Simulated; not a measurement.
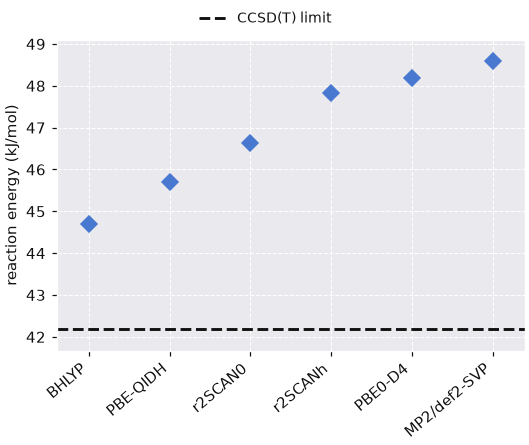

Electronic reaction energy of CH₄AlBrO ([CH3][Al]([OH])[Br]) + SiNH₂Br (N[Si]Br) [singlet] → AlNH₃OBr ([NH2][Al]([OH])[Br]) + CH₃BrSi (C[Si]Br) [singlet] (SMILES in brackets) at several levels (functionals in def2-TZVPP unless a basis is named), isolated molecules at PBE0-D4 triple-zeta geometries, minima by their frequencies, no zero-point or thermal terms. The line is frozen-core CCSD(T) at the basis limit (MP2 extrapolated from triple and quadruple zeta, plus CCSD(T) less MP2 in a smaller set). PBE-QIDH holds a correlation term that converges slowly with the basis, so part of the distance to the limit is basis error. No dispersion term is added to BHLYP, PBE-QIDH, r2SCAN0 and r2SCANh. The distance of MP2/def2-SVP to the limit includes basis error.

What range do the values span, the line included?

Answer. From 42.2 kJ/mol (CCSD(T) limit) to 48.6 kJ/mol (MP2/def2-SVP).

Give the values.

Answer.
```
        level  kJ/mol  less CCSD(T) limit
        BHLYP    44.7                 2.5
     PBE-QIDH    45.7                 3.5
      r2SCAN0    46.6                 4.4
      r2SCANh    47.8                 5.6
      PBE0-D4    48.2                 6.0
 MP2/def2-SVP    48.6                 6.4
CCSD(T) limit    42.2                 0.0
```

Known limits of this run: no scalar relativity up to krypton; outer-core shells are correlated without core-valence functions, which makes the correlated values less sure.
